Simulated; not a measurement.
# B3LYP/6-31G(d) (spherical functions) run of C2H2S (SMILES C#CS)

Aim: the electronic atomisation energy of C2H2S at B3LYP/6-31G* (spherical functions), from 4 runs. 

The calculation is run with an electronic-structure code.

## 1. Starting point

C2H2S: 5 atoms, total charge 0, spin state singlet. SMILES: `C#CS`. The coordinates come from a PBE0-D4/def2-TZVP relaxation.

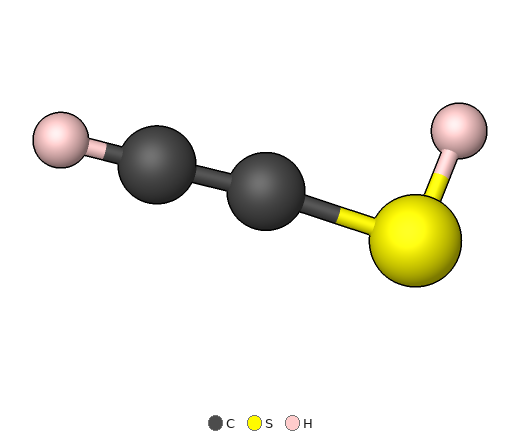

The structure, seen from a chosen angle (carbon dark grey, sulfur yellow, hydrogen pink).

## 2. The energy at B3LYP/6-31G(d) (spherical functions)

input.yaml

```yaml
basis:
  gaussian: {orbitals: 6-31G_st_-spherical.json}
crystal:
  periodic: [false, false, false]
  atoms:
    - symbol: C
      position_ang: [-1.196800, -0.342000, 0.001900]
    - symbol: C
      position_ang: [0.000700, -0.223700, 0.026100]
    - symbol: S
      position_ang: [1.678900, -0.197600, 0.083400]
    - symbol: H
      position_ang: [-2.256800, -0.433400, -0.021800]
    - symbol: H
      position_ang: [1.823900, 1.123100, -0.131000]
hamiltonian: {xc: {name: B3LYP}}
accuracy: high
output: {orbitals: {seedname: orbitals}}
```

The basis set 6-31G* is read from a file made from the Basis Set Exchange's data (not shown).

Started as:

```
$ dft run input.yaml --threads 1 --pin off --max-ram 3480MiB --events-out events.jsonl --progress --plain --runs-dir runs
```

What it wrote:

```text
Warning: RAYON_NUM_THREADS=1 ignored (pool sized by the plan → 1); use --threads N
Functional definition: B3LYP
  name "B3LYP"
  parameter a0 = 0.2
  parameter ax = 0.72
  parameter ac = 0.81
  exchange = (1 - a0 - ax)*slater_x + ax*b88_x + a0*exact_x
  correlation = (1 - ac)*vwn_rpa_c + ac*lyp_c
1024 factors; integrals over basis functions are off by at most 3.9e-9 eV
mean field evaluation 1: about -12935.4658 eV, gradient 3.7e1 eV
mean field evaluation 2: about -12933.1102 eV, gradient 4.6e1 eV
mean field evaluation 4: about -12939.2165 eV, gradient 5.4e0 eV
mean field evaluation 8: about -12939.2795 eV, gradient 3.5e-2 eV
mean field evaluation 16: about -12939.2795 eV, gradient 5.5e-7 eV
mean field -12939.27954887 eV, -475.5097528622 hartree, gradient 8.1e-8 eV, S^2 0.000000; 0 other end points of the search recorded, 0 dependent functions left out
reference -12939.27957871 eV, -475.5097539589 hartree; 15, 15 occupied and 35, 35 virtual orbitals, 1024 factors
Total energy: -12939.27957871 eV, -475.5097539589 hartree
```

Run time: 2.2 s. Hardware: 1 thread of Arm Neoverse V1, shared host; peak memory 0.13 GiB.

## 3. The C atom, same level

molecule.yaml

```yaml
crystal:
  periodic: [false, false, false]
  atoms:
    - {symbol: C, position_ang: [0.000000, 0.000000, 0.000000]}
basis:
  gaussian: {orbitals: 6-31G_st_-spherical.json}
magnetization: {spin_polarized: true, initial_magnetization: 2}
hamiltonian: {xc: {name: B3LYP}}
accuracy: high
```

The basis set 6-31G* is read from a file made from the Basis Set Exchange's data (not shown).

Run the same way, it converges to -37.84469 Eh (log not shown).

## 4. The H atom at the same level

molecule.yaml

```yaml
crystal:
  periodic: [false, false, false]
  atoms:
    - {symbol: H, position_ang: [0.000000, 0.000000, 0.000000]}
basis:
  gaussian:
    orbitals: "6-31G*"
total_charge: 0
magnetization:
  spin_polarized: true
  initial_magnetization: 1
hamiltonian:
  xc: {name: B3LYP}
accuracy: high
```

Run the same way, it converges to -0.50027 Eh (log not shown).

## 5. The S atom at the same level

molecule.yaml

```yaml
crystal:
  periodic: [false, false, false]
  atoms:
    - {symbol: S, position_ang: [0.000000, 0.000000, 0.000000]}
basis:
  gaussian: {orbitals: 6-31G_st_-spherical.json}
hamiltonian: {xc: {name: B3LYP}}
magnetization: {spin_polarized: true, initial_magnetization: 2}
accuracy: high
```

The basis set 6-31G* is read from a file made from the Basis Set Exchange's data (not shown).

Started as:

```
$ dft run molecule.yaml --threads 1 --pin off --max-ram 3480MiB --events-out events.jsonl --progress --plain --runs-dir runs
```

What it wrote:

```text
Warning: RAYON_NUM_THREADS=1 ignored (pool sized by the plan → 1); use --threads N
[... 7 set-up lines as earlier in the session ...]
140 factors; integrals over basis functions are off by at most 2.9e-9 eV
mean field evaluation 1: about -10832.8347 eV, gradient 3.1e0 eV
mean field evaluation 2: about -10832.8952 eV, gradient 1.2e0 eV
mean field evaluation 4: about -10832.9043 eV, gradient 2.9e-1 eV
mean field evaluation 8: about -10832.9050 eV, gradient 1.5e-4 eV
mean field -10832.90498155 eV, -398.1019152651 hartree, gradient 1.3e-8 eV, S^2 2.002118; 0 other end points of the search recorded, 0 dependent functions left out
reference -10832.90500378 eV, -398.1019160822 hartree; 9, 7 occupied and 9, 11 virtual orbitals, 140 factors
Total energy: -10832.90500378 eV, -398.1019160822 hartree
```

It took 0.52 s on 1 thread of Arm Neoverse V1, shared host.

## 6. What came out

At B3LYP/6-31G* (spherical functions):

| quantity | value |
| --- | --- |
| molecule: total energy | -475.50975 Eh |
| molecule: HOMO energy | -6.46 eV |
| molecule: LUMO energy | -0.08 eV |
| molecule: HOMO–LUMO gap | 6.38 eV |
| C atom: total energy | -37.84469 Eh |
| C atom: ⟨S²⟩ | 2.002 |
| H atom: total energy | -0.50027 Eh |
| H atom: ⟨S²⟩ | 0.750 |
| S atom: total energy | -398.10192 Eh |
| S atom: ⟨S²⟩ | 2.002 |
| electronic atomisation energy | 19.535 eV |

Taking the molecule apart into free atoms costs 19.54 eV (450 kcal/mol), before zero-point energy and without spin-orbit coupling.
